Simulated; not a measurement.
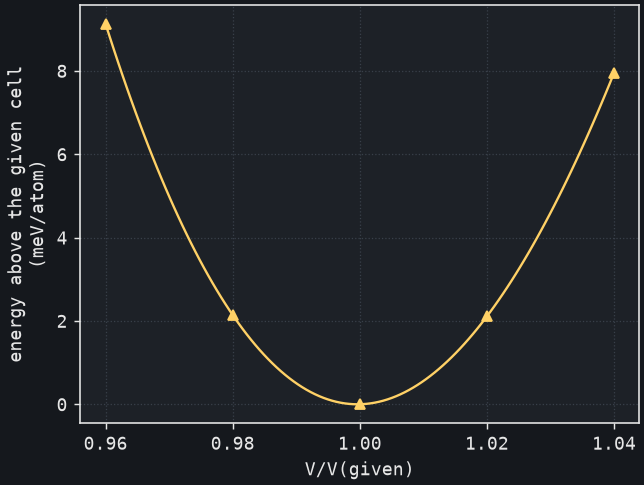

Plotted: energy above the given cell against V/V(given) for ThAgS₂, space group R-3m (No. 166) (cell built by us, not taken from a database).

The given structure:
```
CELL_PARAMETERS angstrom
1.98679 1.14708 6.29369
-1.98679 1.14708 6.29369
0.00000 -2.29415 6.29369
ATOMIC_POSITIONS crystal
Ag 0.50000 0.50000 0.50000
Th 0.00000 0.00000 0.00000
S 0.24586 0.24586 0.24586
S 0.75414 0.75414 0.75414
```

Computed with an electronic-structure code: plane-wave density functional theory, PAW datasets, Gaussian smearing 0.05 eV: equation of state, the given cell scaled in volume with shape and atoms relaxed at each volume (as far as symmetry leaves them free); third-order Birch-Murnaghan fit. Level: PBEsol, no spin polarisation.

| setting | value |
| --- | --- |
| PAW set | soft_2 |
| wave cutoff | 420 eV |
| k mesh | 10×10×10 |

V(given) is 21.51 Å³/atom.

From this curve and the settings, what does the calculation give for the pressure at the same points?

The pressure falls from 3.612 GPa at V/V(given) 0.96 to −2.811 GPa at 1.04, and changes sign near 1.00.

| V/V(given) | pressure (GPa) |
| --- | --- |
| 0.96 | 3.612 |
| 0.98 | 1.689 |
| 1.00 | −0.013 |
| 1.02 | −1.531 |
| 1.04 | −2.811 |

Wall time of the runs with 4 atoms in the input, where recorded: PBEsol single point, 21 s; PBEsol fixed-volume relaxation (4 runs), 18 to 26 s each. They ran on 4 threads of Arm Neoverse V1. The times give a sense of scale, and aren't a controlled comparison. The hosts were shared with other jobs. The program was a development build.
